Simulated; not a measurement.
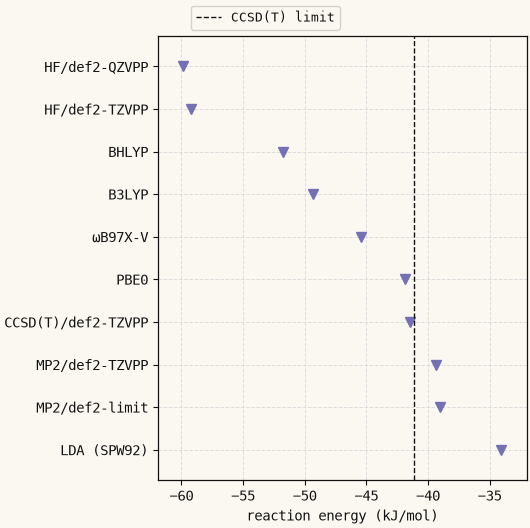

Electronic reaction energy of C₂H₇NOSi (CN(C)[Si]O) [singlet] + CH₄O (CO) → CH₄O₂Si (CO[Si]O) [singlet] + C₂H₇N (CNC) (SMILES in brackets) at several levels (functionals in def2-TZVPP unless a basis is named), isolated molecules at PBE0-D4 triple-zeta geometries, minima by their frequencies, no zero-point or thermal terms. The line is frozen-core CCSD(T) at the basis limit (MP2 extrapolated from triple and quadruple zeta, plus CCSD(T) less MP2 in a smaller set). No dispersion term is added to BHLYP, B3LYP and PBE0. The distance of CCSD(T)/def2-TZVPP and MP2/def2-TZVPP to the limit includes basis error.

Question: What range do the values span, the line included?

Answer: From −59.8 kJ/mol (HF/def2-QZVPP) to −34.1 kJ/mol (LDA (SPW92)).

Question: What do zero-point energy and temperature add?

Answer: Zero-point change 3.1 kJ/mol; at 298.15 K and 1 bar the CCSD(T) limit plus thermal terms gives an enthalpy of reaction of −39.3 and a free energy of −39.0 kJ/mol (harmonic PBE0-D4 modes, ideal gas).

Note: one conformer of each flexible molecule.
